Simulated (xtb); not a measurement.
# CH6AsCuS (SMILES C[S][Cu]<-[AsH3]): GFN-FF

Aim: the energy change on altering one bond length of CH6AsCuS at GFN-FF, from 2 runs. 

Program for the calculation: xtb 6.7.1.

17 further runs of the same task are left out: 17 set aside as unsound or not needed.

## (1) The structure to begin with

The species is CH6AsCuS (10 atoms), meant as a singlet with charge 0. As SMILES, `C[S][Cu]<-[AsH3]`. Geometry: a GFN2-xTB relaxation, a rough one for these elements and not checked as a minimum. This is one conformer, not always the lowest.

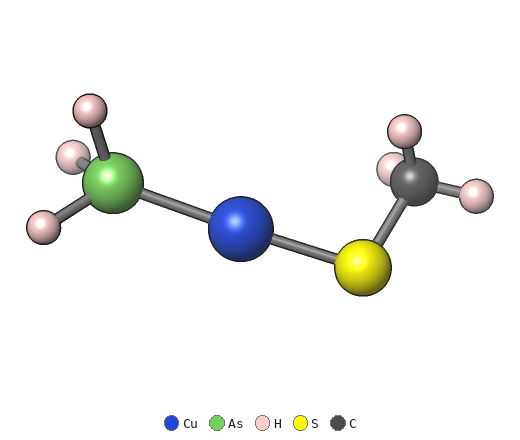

The structure, seen from a chosen angle (copper blue, arsenic green, hydrogen pink, sulfur yellow, carbon dark grey).

## (2) Energy and forces at GFN-FF

File mol.xyz:

```xyz
10

Cu     0.314880    -0.812900     0.067430
As     0.317400    -0.813080     2.385510
H      1.055900     0.223910     3.151480
H      0.828090    -1.918860     3.229230
H     -0.908280    -0.645030     3.205630
S      0.317240    -0.729060    -2.115180
C     -0.380800     0.934360    -2.425750
H     -1.378500     1.004100    -1.999060
H     -0.432610     1.061920    -3.503130
H      0.266690     1.694640    -1.996180
```

Command:

```
$ xtb mol.xyz --grad --gfnff --parallel 1 > run.log
```

Log:

```text
* xtb version 6.7.1
[...]
         ::                     SUMMARY                     ::
         :::::::::::::::::::::::::::::::::::::::::::::::::::::
         :: total energy              -0.929898609545 Eh    ::
         :: gradient norm              0.042987734698 Eh/a0 ::
         ::.................................................::
         :: bond energy               -0.965545551564 Eh    ::
         :: angle energy               0.003931462260 Eh    ::
         :: torsion energy             0.000000499373 Eh    ::
         :: repulsion energy           0.042942421114 Eh    ::
         :: electrostat energy        -0.006407675127 Eh    ::
         :: dispersion energy         -0.004797885453 Eh    ::
         :: HB energy                  0.000000000000 Eh    ::
         :: XB energy                  0.000000000000 Eh    ::
         :: bonded atm energy         -0.000021880149 Eh    ::
         :: external energy            0.000000000000 Eh    ::
         :: add. restraining           0.000000000000 Eh    ::
         :: total charge               0.000000000000 e     ::
[...]
molecular dipole:
                 x           y           z       tot (Debye)
 q only:       -0.097       0.214       0.432       1.250
           -------------------------------------------------
          | TOTAL ENERGY               -0.929898609545 Eh   |
          | GRADIENT NORM               0.042987734698 Eh/α |
           -------------------------------------------------
########################################################################
[WARNING] Runtime exception occurred
-1- gfnff_setup: Could not read topology file.
########################################################################
[...]
```

Standard error:

```text
normal termination of xtb
```

Run time: 0.021 s. Hardware: 1 thread of Intel Xeon Platinum 8375C at 2.90GHz (Ice Lake), shared host.

## (3) The distorted shape, same level

File coord:

```
$coord
      0.305519581473     -0.909275739934     -0.350893795451  cu
      0.310281691307     -0.909615890636      4.029642539521  as
      1.705844434343      1.050011203339      5.477116059201  h
      1.564863306541     -3.626119871499      6.102360293425  h
     -2.005917825125     -0.592047415393      5.579444728849  h
      0.309979335127     -0.750841101645     -4.475428932321  s
     -1.009125088907      2.392567128580     -5.062321174846  c
     -2.894504843446      2.524356628511     -4.255993934729  h
     -1.107031799424      2.633620593037     -7.098274306995  h
      0.214453679527      3.829288106610     -4.250551523490  h
$end
```

Command:

```
$ xtb coord --chrg 0 --gff --grad | tee run.log
```

Log:

```text
* xtb version 6.7.1
[...]
         ::                     SUMMARY                     ::
         :::::::::::::::::::::::::::::::::::::::::::::::::::::
         :: total energy              -0.897751707104 Eh    ::
         :: gradient norm              0.110131528065 Eh/a0 ::
         ::.................................................::
         :: bond energy               -0.928081901481 Eh    ::
         :: angle energy               0.003126282791 Eh    ::
         :: torsion energy             0.000000499373 Eh    ::
         :: repulsion energy           0.038526116460 Eh    ::
         :: electrostat energy        -0.006463188920 Eh    ::
         :: dispersion energy         -0.004835674486 Eh    ::
         :: HB energy                  0.000000000000 Eh    ::
         :: XB energy                  0.000000000000 Eh    ::
         :: bonded atm energy         -0.000023840842 Eh    ::
         :: external energy            0.000000000000 Eh    ::
         :: add. restraining           0.000000000000 Eh    ::
         :: total charge               0.000000000000 e     ::
[...]
molecular dipole:
                 x           y           z       tot (Debye)
 q only:       -0.095       0.209       0.438       1.258
           -------------------------------------------------
          | TOTAL ENERGY               -0.897751707104 Eh   |
          | GRADIENT NORM               0.110131528065 Eh/α |
           -------------------------------------------------
########################################################################
[WARNING] Runtime exception occurred
-1- gfnff_setup: Could not read topology file.
########################################################################
[...]
```

Standard error:

```text
normal termination of xtb
```

Wall time 0.017 s (1 thread of Intel Xeon Platinum 8375C at 2.90GHz (Ice Lake), shared host).

## (4) Results

At GFN-FF:

| quantity | value |
| --- | --- |
| first shape: steric energy (arbitrary zero) | -0.92990 Eh |
| first shape: dipole moment (from atomic charges) | 1.25 D |
| first shape: dispersion energy | -12.60 kJ/mol |
| first shape: largest force on an atom | 1.459 eV/Å |
| distorted shape: steric energy (arbitrary zero) | -0.89775 Eh |
| distorted shape: dipole moment (from atomic charges) | 1.26 D |
| distorted shape: dispersion energy | -12.70 kJ/mol |
| distorted shape: largest force on an atom | 3.961 eV/Å |
| energy change with the As2–H4 bond stretched from 1.482 to 1.926 Å | 0.875 eV |

In words: With the As2–H4 bond stretched from 1.482 to 1.926 Å the energy rises by 0.87 eV (20.2 kcal/mol). The first shape isn't relaxed at this level, so the change isn't measured from a minimum. The largest force (first shape) is 1.46 eV/Å: the shape isn't a stationary point for this species at this level.
